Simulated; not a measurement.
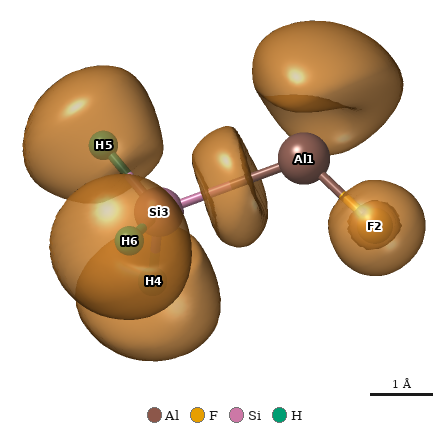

The picture shows: AlFH$_{3}$Si (SMILES [F][Al][SiH3]) (doublet). Isosurface of the ELF at 0.75 (orange), seen at a tilt. Core shells and regions of very low density are left out.

Geometry: B3LYP/6-31G*.

These are results of an electronic-structure code, isolated molecule in a Gaussian basis; Kohn-Sham density functional theory, functional PBE0, not measurements.

```xyz
6

Al   -1.5916    0.0341    2.3836
F    -2.3830    0.5528    1.0075
Si    0.3178    1.4877    3.1808
H     1.3818    1.6060    2.1408
H     0.9270    0.8878    4.4007
H    -0.1564    2.8601    3.5264
```

Q: Where are the electrons localised?

A: The ELF exceeds this value in one region between bonded Al–Si atoms (shared pairs), three regions around hydrogen nuclei, one lobe on Al, pointing away from the bonds (non-bonding electrons) and one region wrapped around F (its valence shell).

Values along some short contacts:
Al–F (1.67 Å): the ELF peaks at about 0.85 in the valence shell of F, 0.6 Å from its nucleus, and is about 0.40 at the midpoint. Al–Si (2.53 Å): the ELF peaks at about 1 between the atoms: a covalent bond.

The run behind this (6 atoms in its input) took 9 s of wall time on one thread of Arm Neoverse V1. Command: `dft run input.yaml --threads 1 --pin off --max-ram 2610MiB --events-out events.jsonl --progress --plain --runs-dir runs`. The host was shared with other jobs. The program was a development build.
